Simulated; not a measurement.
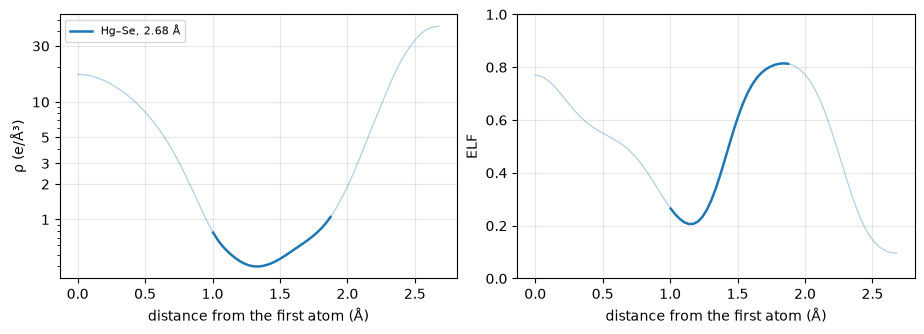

Figure. HgSe. Valence pseudo-density and ELF along straight lines between neighbouring atoms. Thin, pale parts lie inside the atomic spheres.

Space group F-43m; started from the zincblende prototype, which need not be the ambient phase.

Level of theory: DFT, HSE06, plane waves, PAW.

Core electrons are frozen (PAW), and the valence fields are smoothed inside the atomic spheres.

Input

```
crystal:
  lattice:
    - [0.0, 3.0926650967, 3.0926650967]
    - [3.0926650967, 0.0, 3.0926650967]
    - [3.0926650967, 3.0926650967, 0.0]
  atoms:
    - { symbol: Hg, position: [0.0, 0.0, 0.0] }
    - { symbol: Se, position: [0.25, 0.25, 0.25] }
kpoints:
  mp_grid: { grid: [6, 6, 6] }
  band_path:
    path:
      - [0.0, 0.0, 0.0]
      - [-0.5, -0.5, 0.0]
      - [-0.375, -0.375, 0.25]
      - [-0.375, 0.0, 0.375]
      - [0.0, 0.0, 0.5]
      - [-0.5, -0.25, 0.25]
    npoints: 1
hamiltonian:
  xc: hse06
scf:
  occupations: { method: fermi_dirac, width: 0.02 }
  n_extra_bands: 4
output:
  forces: true
  stress: true
  eigenvalues: true
  write_density: true
  write_potential: true
  elf: true
  volumetric_format: npy
```

Command:

```sh
dft run input.yaml --threads 4 --pin off --max-ram 4608MiB --backend cpu --events-out ev --progress --plain --runs-dir out
```

Below, planes, directions and counts refer to the conventional cell (a = 6.19 Å, b = 6.19 Å, c = 6.19 Å, α = 90.00°, β = 90.00°, γ = 90.00°).

Question: What can be read from the curves?

Answer: Hg–Se (2.68 Å): ρ is about 0.4 e/Å³ halfway; the ELF is about 0.35 at the midpoint and 0.20 at its lowest between the atoms.

Time and hardware: the HSE06 single point behind this (2 atoms in its input) needed 3.6 min of wall time on 4 threads of Intel Xeon at 2.5 GHz (Skylake/Cascade Lake), with a peak memory of 2 GiB. The host was shared with other jobs. The program was a development build.
